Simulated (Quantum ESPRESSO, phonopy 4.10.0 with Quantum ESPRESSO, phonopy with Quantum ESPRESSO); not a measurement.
# MoS2, 1 layer: phonons by finite displacements, part 2 of 2

How does MoS2, 1 layer vibrate?

Quantum ESPRESSO 7.5; DFT PBEsol+D3(BJ), plane waves, GBRV ultrasoft pseudopotentials (first level; the others are named where they enter).

So far. Step 4 (From forces to phonons, Quantum ESPRESSO PBEsol+D3(BJ) …): The lowest mode on the 3×3×1 mesh, acoustic ones at Γ apart, lies at 131 cm⁻¹.

## Step 7: From forces to phonons, Quantum ESPRESSO PBEsol+D2 (own cell)

Level of this step: DFT PBEsol+D2, plane waves, GBRV ultrasoft pseudopotentials (phonopy 4.10.0 with Quantum ESPRESSO).

The input, phonons.py:

```python
import numpy as np
import phonopy

ph = phonopy.load('phonopy_disp.yaml', produce_fc=False, is_nac=False)
f = np.load('forces.npy')
ph.forces = f - f.mean(axis=1, keepdims=True)
ph.produce_force_constants()
ph.symmetrize_force_constants()
ph.run_mesh([3, 3, 1], is_gamma_center=True)
for q, w, x in zip(ph.mesh.qpoints, ph.mesh.weights, ph.mesh.frequencies):
    print('q', np.round(q, 4), 'weight', w, 'THz', np.round(x, 3))
ph.run_mesh([15, 15, 1], is_gamma_center=True)
ph.run_thermal_properties(temperatures=[100, 300], cutoff_frequency=0.05)
for t, F, S, C in zip(*ph.thermal_properties.thermal_properties):
    print(f'T {t:.0f} K  F {F:.3f} kJ/mol  S {S:.3f} J/K/mol  Cv {C:.3f} J/K/mol')
```

Launch:

```sh
> python phonons.py
```

The program printed:

```text
q [0. 0. 0.] weight 1 THz [-0.     0.     0.     8.532  8.532 11.534 11.534 12.18  14.159]
q [0.3333 0.     0.    ] weight 6 THz [ 3.747  4.01   6.382  8.995  9.967 10.534 11.157 12.127 12.325]
q [0.3333 0.3333 0.    ] weight 2 THz [ 5.236  5.521  6.985  9.647  9.99   9.992 11.244 11.441 11.856]
T 100 K  F 15.236 kJ/mol  S 13.999 J/K/mol  Cv 24.581 J/K/mol
T 300 K  F 7.265 kJ/mol  S 63.785 J/K/mol  Cv 62.632 J/K/mol
```

Worked out from the results:

```
mean frequency                                                     : 292.1 cm⁻¹
highest optical zone-centre mode (no LO-TO term)                   : 472.3 cm⁻¹
lowest optical zone-centre mode                                    : 284.6 cm⁻¹
lowest mode on the q mesh (acoustic ones at the zone centre apart) : 125.0 cm⁻¹
zero-point energy per atom                                         : 54.31 meV
heat capacity at 300 K                                             : 20.91 J/(mol atoms K)
vibrational entropy at 300 K                                       : 21.41 J/(mol atoms K)
```

No LO-TO term; unit eigenvectors of the mass-weighted matrix. The modes at Γ (shares of kinetic energy by element, %):

| mode | frequency (cm⁻¹) | Mo % | S % |
| --- | --- | --- | --- |
| 1 | 0.0 | 60 | 40 |
| 2 | 0.0 | 60 | 40 |
| 3 | 0.0 | 60 | 40 |
| 4 | 284.6 | 0 | 100 |
| 5 | 284.6 | 0 | 100 |
| 6 | 384.7 | 40 | 60 |
| 7 | 384.7 | 40 | 60 |
| 8 | 406.3 | 0 | 100 |
| 9 | 472.3 | 40 | 60 |

Frequencies (cm⁻¹) at each irreducible wavevector; negative means imaginary. Frequencies by wavevector:

| q (fractions) | star | mode 1 | mode 2 | mode 3 | mode 4 | mode 5 | mode 6 | mode 7 | mode 8 | mode 9 |
| --- | --- | --- | --- | --- | --- | --- | --- | --- | --- | --- |
| 0 0 0 | 1 | 0 | 0 | 0 | 284.6 | 284.6 | 384.7 | 384.7 | 406.3 | 472.3 |
| 0.3333 0 0 | 6 | 125 | 133.8 | 212.9 | 300 | 332.5 | 351.4 | 372.1 | 404.5 | 411.1 |
| 0.3333 0.3333 0 | 2 | 174.7 | 184.2 | 233 | 321.8 | 333.2 | 333.3 | 375.1 | 381.6 | 395.5 |

Phonopy, no LO-TO term. Phonon branches along the path, in cm⁻¹:

```csv
point,branch 1,branch 2,branch 3,branch 4,branch 5,branch 6,branch 7,branch 8,branch 9
Γ,0,0,0,285,285,385,385,406,472
M,156,164,235,307,330,350,366,389,408
K,175,184,233,322,333,333,375,382,396
Γ,0,0,0,285,285,385,385,406,472
```

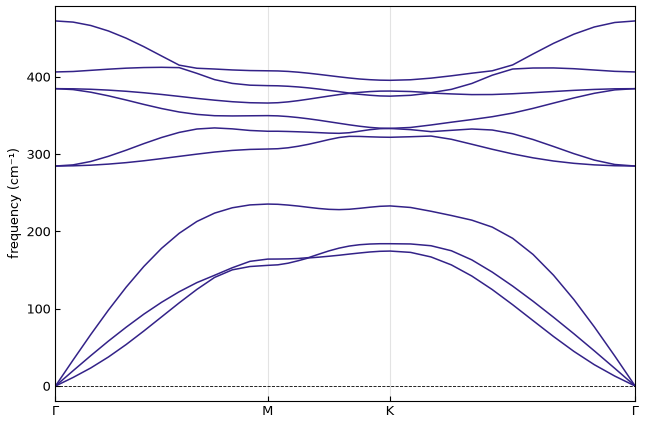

Phonon branches along the path.

The phonon density of states has structure finer than the step of the table below, so its rows give means over 50 cm⁻¹, whole bins alone (the curve runs from -10 to 496 cm⁻¹). Peaks (cm⁻¹: height): Mo 162.0: 0.0220, 228.9: 0.0206, 378.6: 0.0376, 407.3: 0.0191; S 162.0: 0.0149, 228.9: 0.0120, 305.3: 0.0383, 330.8: 0.0742, 346.7: 0.0451, 378.6: 0.0508, 410.4: 0.0594.

Phonopy on the run's constants, 21x21x1 mesh, Gaussian sigma 3.6 cm-1. Table of phonon density of states by wavenumber; means over each step; values in 1/cm⁻¹/cell:

```csv
wavenumber (cm⁻¹),Mo,S
50,0.00300,0.00217
100,0.00570,0.00427
150,0.0149,0.0103
200,0.00835,0.00422
250,0.00404,0.00227
300,1.9e-4,0.0257
350,0.00531,0.0365
400,0.0161,0.0314
450,0.00194,0.00282
```

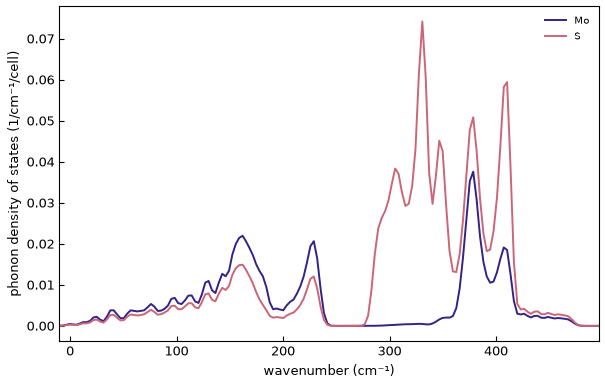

Phonon density of states against wavenumber.

Harmonic thermodynamic functions per atom, summed by phonopy over a mesh off the zone centre; melting is ignored. Thermodynamic functions:

```
T (K)  F_vib (meV/atom)  S (J/mol-atom/K)  C_V (J/mol-atom/K)
    0             54.31                 0                   0
   50             54.08             1.333               2.584
  100             52.56             4.777               8.231
  200             43.04             13.62                17.2
  300             24.74             21.41               20.91
  400             -0.81             27.68               22.54
  500            -32.24             32.81               23.36
  600            -68.53             37.11               23.82
  700              -109             40.81               24.11
  800              -153             44.04                24.3
  900            -200.1             46.91               24.44
 1000            -250.1             49.49               24.53
```

The highest optical mode at Γ goes from 478 cm⁻¹ in the first level to 472 cm⁻¹, in a cell 1.9 % larger, which alone would push it that way.

## Step 8: The two compared: Quantum ESPRESSO PBEsol+D3(BJ) GBRV ultrasoft 40 (own cell) and Quantum ESPRESSO PBEsol+D2 GBRV ultrasoft 40 (own cell)

Modes are matched by rank at each shared wavevector, so modes of unlike symmetry can be paired where their order differs.

Numbers from this step:

* root-mean-square difference: 6.9 cm⁻¹
* largest difference: 10.48 cm⁻¹
* root-mean-square difference on the path: 6.8 cm⁻¹
* largest difference on the path: 10.5 cm⁻¹

The 12 of 24 modes that differ most. Frequencies side by side:

```csv
q (reciprocal lattice),mode,Quantum ESPRESSO PBEsol+D3(BJ) GBRV ultrasoft 40 (own cell) (cm⁻¹),Quantum ESPRESSO PBEsol+D2 GBRV ultrasoft 40 (own cell) (cm⁻¹)
0.3333 0 0,2,140.6,133.8
0.3333 0 0,4,307,300
0.3333 0 0,5,340.8,332.5
0.3333 0 0,6,358.2,351.4
0.3333 0 0,7,379.6,372.1
0.3333 0 0,8,411.5,404.5
0.3333 0.3333 0,1,182.8,174.7
0.3333 0.3333 0,4,329.1,321.8
0.3333 0.3333 0,5,341.7,333.2
0.3333 0.3333 0,6,342.2,333.3
0.3333 0.3333 0,7,384.5,375.1
0.3333 0.3333 0,8,392.1,381.6
```

Lines: Quantum ESPRESSO PBEsol+D3(BJ) GBRV ultrasoft 40 (own cell). Phonon branches along the path, in cm⁻¹:

```
point  branch 1  branch 2  branch 3  branch 4  branch 5  branch 6  branch 7  branch 8  branch 9
    Γ         0         0         0       289       289       391       391       410       478
    M       163       172       238       314       337       359       374       397       414
    K       183       189       239       329       342       342       384       392       401
    Γ         0         0         0       289       289       391       391       410       478
```

The same for Quantum ESPRESSO PBEsol+D2 GBRV ultrasoft 40 (own cell):

| point | branch 1 | branch 2 | branch 3 | branch 4 | branch 5 | branch 6 | branch 7 | branch 8 | branch 9 |
| --- | --- | --- | --- | --- | --- | --- | --- | --- | --- |
| Γ | 0 | 0 | 0 | 285 | 285 | 385 | 385 | 406 | 472 |
| M | 156 | 164 | 235 | 307 | 330 | 350 | 366 | 389 | 408 |
| K | 175 | 184 | 233 | 322 | 333 | 333 | 375 | 382 | 396 |
| Γ | 0 | 0 | 0 | 285 | 285 | 385 | 385 | 406 | 472 |

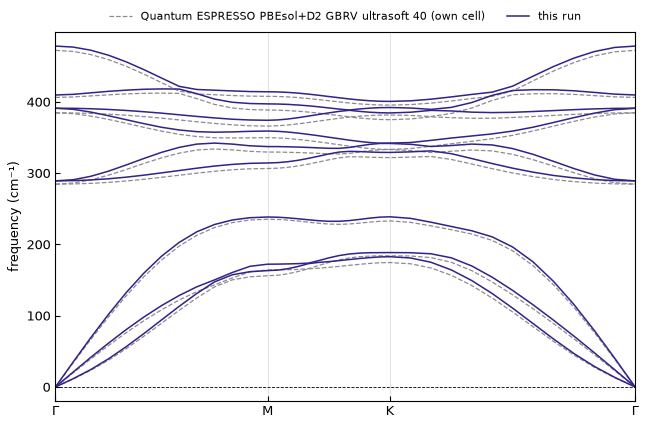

Phonon branches along the path; dashed: Quantum ESPRESSO PBEsol+D2 GBRV ultrasoft 40 (own cell).

Differences on the mesh leave out the acoustic modes at Γ and count each listed wavevector once.

The largest difference on the solved modes is 10.5 cm⁻¹, 2.2 % of the first level's highest frequency, between 392 and 382 cm⁻¹ as paired by rank.

## Step 9: All levels side by side

Results and cost are set side by side.

No LO-TO term in any row. Ladder, by row:

```csv
level,volume (Å³/atom),highest (cm⁻¹),mean (cm⁻¹),softest on the mesh (cm⁻¹),zero-point energy (eV/cell),CPU time (s),supercell
Quantum ESPRESSO PBEsol+D3(BJ) GBRV ultrasoft 40 (own cell),50.86,478.3,298.8,131.3,0.1666,9801,3x3x1
Quantum ESPRESSO PBEsol+D2 GBRV ultrasoft 40 (own cell),51.8,472.3,292.1,125,0.1629,10042,3x3x1
```

The highest mode spans 472.3 to 478.3 cm⁻¹ over the rows.

## Step 10: Outcome

```
space group after relaxation                                                     : P-6m2
highest optical zone-centre mode (no LO-TO term) (first level)                   : 478.3 cm⁻¹
lowest mode on the q mesh (acoustic ones at the zone centre apart) (first level) : 131.3 cm⁻¹
zero-point energy per atom (first level)                                         : 55.5 meV
heat capacity at 300 K (first level)                                             : 20.8 J/(mol atoms K)
highest frequency, Quantum ESPRESSO PBEsol+D3(BJ) GBRV ultrasoft 40 (own cell)   : 478.3 cm⁻¹
highest frequency, Quantum ESPRESSO PBEsol+D2 GBRV ultrasoft 40 (own cell)       : 472.3 cm⁻¹
```

Each in its own relaxed cell, Quantum ESPRESSO PBEsol+D2 GBRV ultrasoft 40 misses Quantum ESPRESSO PBEsol+D3(BJ) GBRV ultrasoft 40 by 1.4 % of its highest frequency (root mean square). With Quantum ESPRESSO PBEsol+D3(BJ), MoS2 is stable on the wavevectors solved, and its spectrum reaches 478 cm⁻¹. Where modes are paired by rank, a crossing of modes can hide larger changes than these shares show. These are harmonic frequencies at zero temperature: anharmonic shifts and linewidths and thermal expansion are left out. The sheet is repeated along c with vacuum between and no cut of the Coulomb interaction; the bending branch near Γ is rough. The cell holds a single layer. Volumes include the vacuum, so their changes are changes of area.

Measured cost of this study's runs, whether or not they are used above (Quantum ESPRESSO, MoS2), all on 4 threads of Arm Neoverse V2, shared host:

| run | level | atoms | k-mesh | supercell | wall time |
| --- | --- | --- | --- | --- | --- |
| relax cell and atoms | PBEsol+D3(BJ) | 3 | 9×9×1 | – | 82 s |
| forces on displaced supercells | PBEsol+D3(BJ) | 3 in the unit cell | 3×3×1 | 3×3×1 | 40 min |
| forces on displaced supercells | PBEsol+D2 | 3 in the unit cell | 3×3×1 | 3×3×1 | 40 min |

[Host names and launcher messages were left out of these logs when they were recorded.]

[Logs are printed without paths, hosts, clocks, repeated set-up lines and the standing remarks that a program may print on its own settings, such as how far it seeks lower states.]

[Hosts, paths, dates, database ids (printed as entryN), source tags and the programs' standing remarks are cut or masked in the printed files.]
